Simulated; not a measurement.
## Geometry relaxation, with input and output: CH₂FNOSi (charge +1)

System: CH₂FNOSi, charge +1, multiplicity 2.
Method: PBE0/def2-SVP, UKS.

The geometry comes from this level: PBE0-D4/def2-TZVP. Figures and captions count atoms from 1; the log counts them from 0 in places.

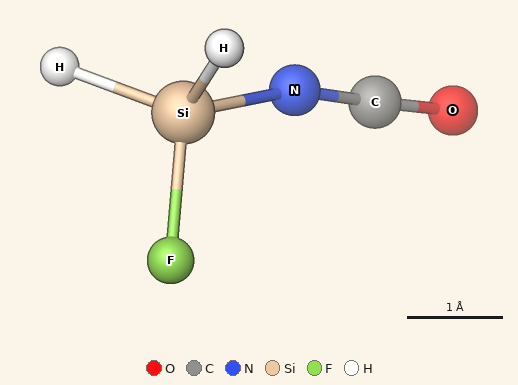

Figure 1. The starting structure (ball-and-stick view, seen at a tilt). Bond lengths as drawn: C–N 1.19 Å, C–O 1.16 Å, F–Si 1.59 Å, H–Si 1.47 to 1.48 Å and N–Si 1.69 Å.

### The input
```yaml
crystal:
  periodic: [false, false, false]
  atoms:
    - {symbol: O, position_ang: [-0.573800, -2.908000, -0.552000]}
    - {symbol: C, position_ang: [-0.306900, -1.816900, -0.256100]}
    - {symbol: "N", position_ang: [-0.019000, -0.706200, 0.076100]}
    - {symbol: Si, position_ang: [0.212100, 0.968300, 0.188900]}
    - {symbol: F, position_ang: [-0.420200, 1.671000, -1.091000]}
    - {symbol: H, position_ang: [-0.490300, 1.470300, 1.384800]}
    - {symbol: H, position_ang: [1.659300, 1.253600, 0.203700]}
basis:
  gaussian: {orbitals: def2-SVP}
total_charge: 1
magnetization: {spin_polarized: true, initial_magnetization: 1}
hamiltonian: {xc: pbe0}
relax: {}
```

Launch command:
```bash
dft run job.yaml --threads 1 --pin off --max-ram 3480MiB --events-out events.jsonl --progress --plain --runs-dir runs
```

### Log
```
The last accepted step is kept in runs//last_step.txt (removed where the run ends without a failure and the disk answers)
Functional definition: PBE0
  name "PBE0"
  parameter a = 0.25
  parameter kappa = 0.804
  parameter beta = 0.06672455060314922
  exchange = (1 - a)*pbe_x(kappa = kappa, mu = beta*pi^2/3) + a*exact_x
  correlation = pbe_c(beta = beta)
877 factors; integrals over basis functions are off by at most 5.5e-4 eV
mean field evaluation 1: about -15160.1928 eV, gradient 5.7e1 eV
mean field evaluation 2: about -15132.0098 eV, gradient 1.0e2 eV
mean field evaluation 4: about -15172.2481 eV, gradient 1.6e1 eV
mean field evaluation 8: about -15173.2803 eV, gradient 5.0e-1 eV
mean field evaluation 16: about -15173.2845 eV, gradient 1.3e-3 eV
mean field evaluation 32: about -15173.2535 eV, gradient 1.9e0 eV
mean field -15173.28449206 eV, -557.6079202616 hartree, gradient 2.5e-5 eV, S^2 0.766031; 2 other end points of the search recorded, 0 dependent functions left out
the calculation of the forces begins
reference -15173.28451239 eV, -557.6079210087 hartree; 23, 22 occupied and 61, 62 virtual orbitals, 877 factors
relax step   1: F+E_penalty+E_count = -15173.28449206 eV  Δ(F+E_penalty+E_count) = +0.000e0 eV  max|allowed force component| = 3.231e0 eV/Å  Δτ_max = 0.0000 Å  (61 SCF iters, accepted)
these checks for a lower state are left out or cut short: starts, cluster_reference, orbital_swaps, neighbouring_geometries, increment
877 factors; integrals over basis functions are off by at most 6.6e-4 eV
mean field -15173.40626521 eV, -557.6123953422 hartree, gradient 1.8e-5 eV, S^2 0.765092; 0 other end points of the search recorded, 0 dependent functions left out
the calculation of the forces begins
reference -15173.40628549 eV, -557.6123960876 hartree; 23, 22 occupied and 61, 62 virtual orbitals, 877 factors
relax step   2: F+E_penalty+E_count = -15173.40626521 eV  Δ(F+E_penalty+E_count) = -1.218e-1 eV  max|allowed force component| = 9.773e-1 eV/Å  Δτ_max = 0.0472 Å  (43 SCF iters, accepted)
these checks for a lower state are left out or cut short: starts, cluster_reference, orbital_swaps, neighbouring_geometries, increment
877 factors; integrals over basis functions are off by at most 7.3e-4 eV
mean field -15173.43751295 eV, -557.6135436754 hartree, gradient 2.6e-5 eV, S^2 0.764503; 0 other end points of the search recorded, 0 dependent functions left out
the calculation of the forces begins
reference -15173.43753306 eV, -557.6135444145 hartree; 23, 22 occupied and 61, 62 virtual orbitals, 877 factors
relax step   3: F+E_penalty+E_count = -15173.43751295 eV  Δ(F+E_penalty+E_count) = -3.125e-2 eV  max|allowed force component| = 3.301e-1 eV/Å  Δτ_max = 0.0547 Å  (43 SCF iters, accepted)
these checks for a lower state are left out or cut short: starts, cluster_reference, orbital_swaps, neighbouring_geometries, increment
877 factors; integrals over basis functions are off by at most 7.3e-4 eV
mean field -15173.44293142 eV, -557.6137428006 hartree, gradient 1.2e-5 eV, S^2 0.765037; 0 other end points of the search recorded, 0 dependent functions left out
the calculation of the forces begins
reference -15173.44295155 eV, -557.6137435406 hartree; 23, 22 occupied and 61, 62 virtual orbitals, 877 factors
relax step   4: F+E_penalty+E_count = -15173.44293142 eV  Δ(F+E_penalty+E_count) = -5.418e-3 eV  max|allowed force component| = 1.375e-1 eV/Å  Δτ_max = 0.0151 Å  (42 SCF iters, accepted)
these checks for a lower state are left out or cut short: starts, cluster_reference, orbital_swaps, neighbouring_geometries, increment
877 factors; integrals over basis functions are off by at most 7.3e-4 eV
mean field -15173.44468018 eV, -557.6138070664 hartree, gradient 1.8e-5 eV, S^2 0.765115; 0 other end points of the search recorded, 0 dependent functions left out
the calculation of the forces begins
reference -15173.44470026 eV, -557.6138078045 hartree; 23, 22 occupied and 61, 62 virtual orbitals, 877 factors
relax step   5: F+E_penalty+E_count = -15173.44468018 eV  Δ(F+E_penalty+E_count) = -1.749e-3 eV  max|allowed force component| = 1.720e-1 eV/Å  Δτ_max = 0.0336 Å  (44 SCF iters, accepted)
these checks for a lower state are left out or cut short: starts, cluster_reference, orbital_swaps, neighbouring_geometries, increment
877 factors; integrals over basis functions are off by at most 7.2e-4 eV
mean field evaluation 64: about -15173.4461 eV, gradient 2.1e-4 eV
mean field -15173.44607630 eV, -557.6138583728 hartree, gradient 1.1e-5 eV, S^2 0.765624; 0 other end points of the search recorded, 0 dependent functions left out
the calculation of the forces begins
reference -15173.44609635 eV, -557.6138591097 hartree; 23, 22 occupied and 61, 62 virtual orbitals, 877 factors
relax step   6: F+E_penalty+E_count = -15173.44607630 eV  Δ(F+E_penalty+E_count) = -1.396e-3 eV  max|allowed force component| = 3.581e-2 eV/Å  Δτ_max = 0.0256 Å  (45 SCF iters, accepted)
these checks for a lower state are left out or cut short: starts, cluster_reference, orbital_swaps, neighbouring_geometries, increment
877 factors; integrals over basis functions are off by at most 7.2e-4 eV
mean field -15173.44620039 eV, -557.6138629330 hartree, gradient 2.2e-5 eV, S^2 0.765630; 0 other end points of the search recorded, 0 dependent functions left out
the calculation of the forces begins
reference -15173.44622043 eV, -557.6138636696 hartree; 23, 22 occupied and 61, 62 virtual orbitals, 877 factors
relax step   7: F+E_penalty+E_count = -15173.44620039 eV  Δ(F+E_penalty+E_count) = -1.241e-4 eV  max|allowed force component| = 3.748e-2 eV/Å  Δτ_max = 0.0149 Å  (45 SCF iters, accepted)
these checks for a lower state are left out or cut short: starts, cluster_reference, orbital_swaps, neighbouring_geometries, increment
877 factors; integrals over basis functions are off by at most 7.2e-4 eV
mean field -15173.44628440 eV, -557.6138660203 hartree, gradient 1.1e-5 eV, S^2 0.765576; 0 other end points of the search recorded, 0 dependent functions left out
the calculation of the forces begins
reference -15173.44630444 eV, -557.6138667570 hartree; 23, 22 occupied and 61, 62 virtual orbitals, 877 factors
relax step   8: F+E_penalty+E_count = -15173.44628440 eV  Δ(F+E_penalty+E_count) = -8.401e-5 eV  max|allowed force component| = 9.412e-3 eV/Å  Δτ_max = 0.0056 Å  (40 SCF iters, accepted)
877 factors; integrals over basis functions are off by at most 7.2e-4 eV
mean field evaluation 96: about -15173.4463 eV, gradient 1.1e-2 eV
```

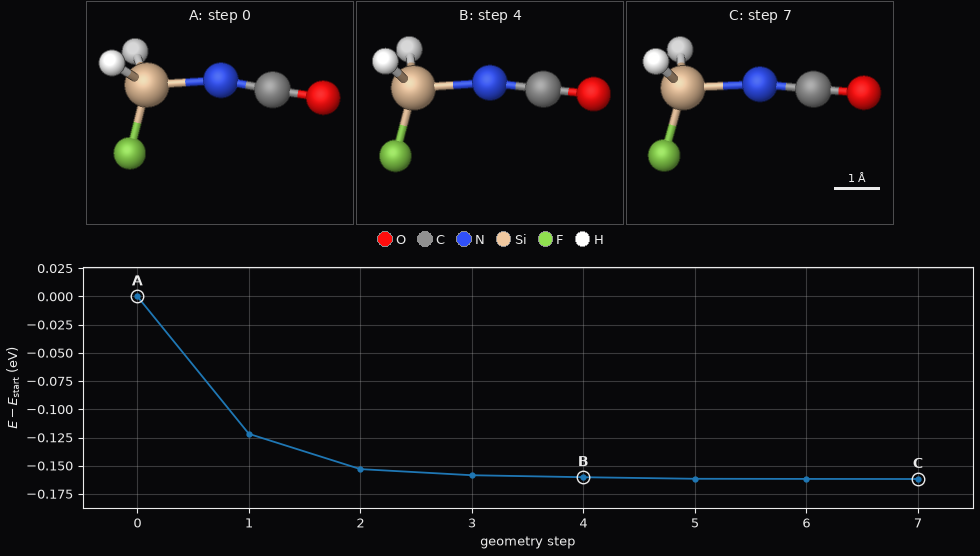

Figure 2. Frames of the relaxation (ball-and-stick view, seen at a tilt) above the curves, on which the letters mark them (the first geometry is step 0 here and step 1 in the log).

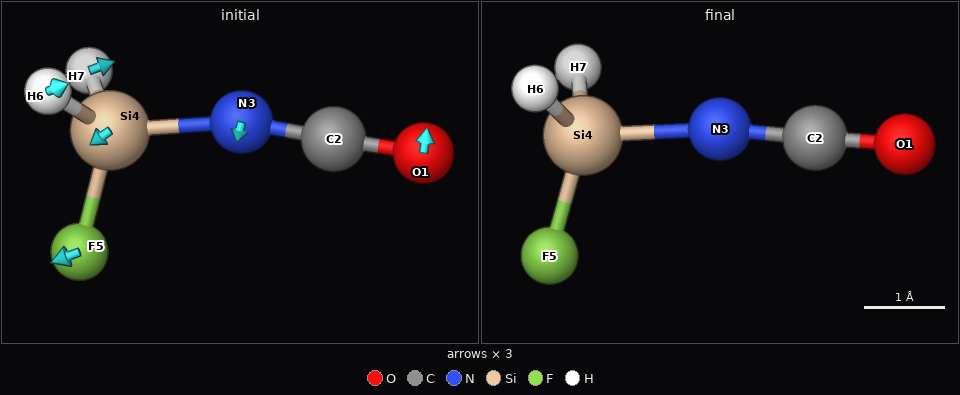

Figure 3. Before (left) and after (right) the relaxation, at one scale (ball-and-stick view, seen at a tilt). The teal arrows give the displacements, magnified 3 times. After 7 geometry steps the energy has fallen by 0.162 eV. The largest force component goes from 3.2 to 0.0094 eV/Å. The largest move after the best rigid fit is that of F5, 0.14 Å. Largest moves by element: F 0.14 Å, H 0.12 Å, O 0.11 Å, Si 0.11 Å, N 0.09 Å, C 0.02 Å. Distances before and after: N3–Si4 1.694 → 1.760 Å, C2–N3 1.195 → 1.224 Å, Si4–H7 1.475 → 1.497 Å, Si4–H6 1.475 → 1.496 Å. Among the angles that change: N3–Si4–H6 109.0° → 101.4°, C2–N3–Si4 166.0° → 172.1°, F5–Si4–H6 108.2° → 113.6°. (Atoms are counted from 1 in the order of the input.)

```
mean field -15173.44628440 eV, -557.6138660203 hartree, gradient 1.1e-5 eV, S^2 0.765576; 3 other end points of the search recorded, 0 dependent functions left out
the calculation of the forces begins
reference -15173.44630444 eV, -557.6138667570 hartree; 23, 22 occupied and 61, 62 virtual orbitals, 877 factors
Total energy: -15173.44630444 eV, -557.6138667570 hartree
Atom 0 at    -0.523711    -2.947210    -0.456649 Å, force     0.001946    -0.002273     0.003850 eV/Å
Atom 1 at    -0.302656    -1.838711    -0.246091 Å, force    -0.003134     0.007423    -0.005046 eV/Å
Atom 2 at    -0.055614    -0.665780     0.001716 Å, force     0.001239    -0.002173     0.002046 eV/Å
Atom 3 at     0.196424     1.070276     0.145112 Å, force    -0.004521    -0.001418    -0.009412 eV/Å
Atom 4 at    -0.421749     1.804605    -1.117497 Å, force     0.003654    -0.002365     0.007671 eV/Å
Atom 5 at    -0.521752     1.369306     1.422787 Å, force    -0.002262    -0.000099     0.001474 eV/Å
Atom 6 at     1.690257     1.139613     0.205022 Å, force     0.003077     0.000905    -0.000583 eV/Å
Dipole moment:     0.263711    -0.092354     0.497661 e Å
```

### Trajectory as extended XYZ (Å, eV, eV/Å), 8 frames, from step=1 to step=8
```
7
Properties=species:S:1:pos:R:3:forces:R:3 step=1 energy=-15173.28449
O    -0.5738   -2.9080   -0.5520    0.2108   0.8765   0.2290
C    -0.3069   -1.8169   -0.2561   -0.7724  -3.2310  -0.8307
N    -0.0190   -0.7062    0.0761    0.5162   1.2594   0.7067
Si    0.2121    0.9683    0.1889   -0.3593   1.3899  -0.8904
F    -0.4202    1.6710   -1.0910   -0.0318  -0.0348  -0.0540
H    -0.4903    1.4703    1.3848   -0.2152  -0.0850   0.6580
H     1.6593    1.2536    0.2037    0.6518  -0.1751   0.1814
7
Properties=species:S:1:pos:R:3:forces:R:3 step=2 energy=-15173.40626
O    -0.5645   -2.9187   -0.5324    0.1131   0.4468   0.1258
C    -0.3068   -1.8295   -0.2540   -0.2203  -0.9557  -0.2236
N    -0.0213   -0.6899    0.0675    0.0817  -0.1419   0.1623
Si    0.2000    1.0042    0.1608   -0.1063   0.9773  -0.3593
F    -0.4330    1.7045   -1.1203    0.0447  -0.0561   0.0906
H    -0.4979    1.4410    1.4161   -0.0142  -0.1287   0.1334
H     1.6847    1.2206    0.2167    0.1013  -0.1417   0.0708
7
Properties=species:S:1:pos:R:3:forces:R:3 step=3 energy=-15173.43751
O    -0.5491   -2.9175   -0.5037   -0.0547  -0.3017  -0.0478
C    -0.3018   -1.8294   -0.2455    0.0564   0.2924   0.0557
N    -0.0232   -0.6746    0.0591   -0.0458  -0.2321  -0.0459
Si    0.1899    1.0465    0.1353    0.0917   0.3301   0.1094
F    -0.4403    1.7509   -1.1417    0.0562  -0.0542   0.1122
H    -0.5077    1.3895    1.4304    0.0468  -0.0272  -0.1464
H     1.6935    1.1667    0.2205   -0.1505  -0.0072  -0.0373
7
Properties=species:S:1:pos:R:3:forces:R:3 step=4 energy=-15173.44293
O    -0.5491   -2.9274   -0.5016    0.0095  -0.0055   0.0171
C    -0.3023   -1.8353   -0.2452    0.0167   0.0966   0.0168
N    -0.0240   -0.6795    0.0583   -0.0511  -0.1375  -0.0712
Si    0.1937    1.0556    0.1406    0.0675   0.1331   0.0979
F    -0.4347    1.7624   -1.1336    0.0121  -0.0461   0.0306
H    -0.5139    1.3897    1.4240    0.0186  -0.0251  -0.0708
H     1.6915    1.1666    0.2119   -0.0733  -0.0156  -0.0203
7
Properties=species:S:1:pos:R:3:forces:R:3 step=5 energy=-15173.44468
O    -0.5373   -2.9350   -0.4818   -0.0099  -0.1039  -0.0007
C    -0.3022   -1.8364   -0.2457    0.0216   0.1720   0.0113
N    -0.0396   -0.6711    0.0298   -0.0270  -0.1390  -0.0220
Si    0.1938    1.0607    0.1415    0.0264   0.1176   0.0339
F    -0.4312    1.7772   -1.1295    0.0278  -0.0264   0.0555
H    -0.5130    1.3822    1.4263    0.0068  -0.0146  -0.0556
H     1.6906    1.1546    0.2138   -0.0457  -0.0056  -0.0225
7
Properties=species:S:1:pos:R:3:forces:R:3 step=6 energy=-15173.44608
O    -0.5259   -2.9432   -0.4628    0.0113   0.0241   0.0163
C    -0.3019   -1.8365   -0.2444   -0.0156  -0.0117  -0.0181
N    -0.0525   -0.6655    0.0106    0.0035  -0.0358  -0.0049
Si    0.1984    1.0716    0.1474   -0.0055  -0.0018  -0.0070
F    -0.4227    1.7984   -1.1180    0.0027   0.0074   0.0004
H    -0.5271    1.3685    1.4216    0.0150   0.0089   0.0018
H     1.6929    1.1388    0.2001   -0.0114   0.0089   0.0114
7
Properties=species:S:1:pos:R:3:forces:R:3 step=7 energy=-15173.44620
O    -0.5222   -2.9496   -0.4547    0.0010  -0.0133   0.0041
C    -0.3029   -1.8403   -0.2465   -0.0064   0.0103  -0.0107
N    -0.0588   -0.6662   -0.0029    0.0135   0.0375   0.0160
Si    0.1964    1.0709    0.1455   -0.0144  -0.0189  -0.0224
F    -0.4211    1.8064   -1.1170    0.0061  -0.0049   0.0138
H    -0.5198    1.3708    1.4235   -0.0093  -0.0051   0.0034
H     1.6897    1.1401    0.2065    0.0094  -0.0056  -0.0043
7
Properties=species:S:1:pos:R:3:forces:R:3 step=8 energy=-15173.44628
O    -0.5237   -2.9472   -0.4566    0.0019  -0.0023   0.0039
C    -0.3027   -1.8387   -0.2461   -0.0031   0.0074  -0.0050
N    -0.0556   -0.6658    0.0017    0.0012  -0.0022   0.0020
Si    0.1964    1.0703    0.1451   -0.0045  -0.0014  -0.0094
F    -0.4217    1.8046   -1.1175    0.0037  -0.0024   0.0077
H    -0.5218    1.3693    1.4228   -0.0023  -0.0001   0.0015
H     1.6903    1.1396    0.2050    0.0031   0.0009  -0.0006
```

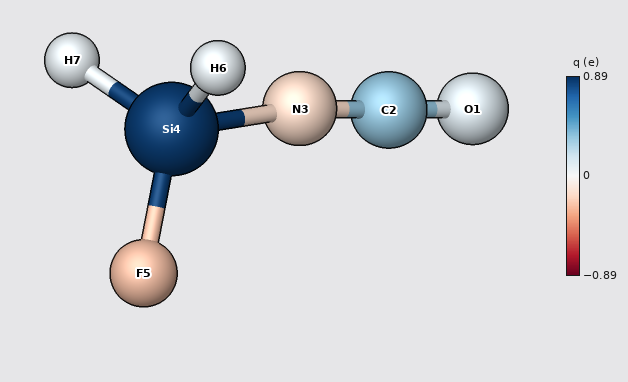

Figure 4. Mulliken charges, as the colour of each atom (ball-and-stick view, seen at a tilt; atoms are numbered from 1 in the order of the input). By element: O +0.10, C +0.34, N −0.17, Si +0.84, F −0.25 and H +0.07 e.

### Key numbers

| quantity | value |
| --- | --- |
| outcome | converged |
| total energy | −557.613867 hartree |
| basis functions | 84 |
| largest force | 0.011 eV/Å |
| ⟨S²⟩ | 0.766 |
| SCF solution under orbital rotations | stable |
| hardware | 1 thread of Arm Neoverse V2, 128 GiB of memory available, shared host |
| wall time | 55 s |
| peak memory | 0.21 GiB |
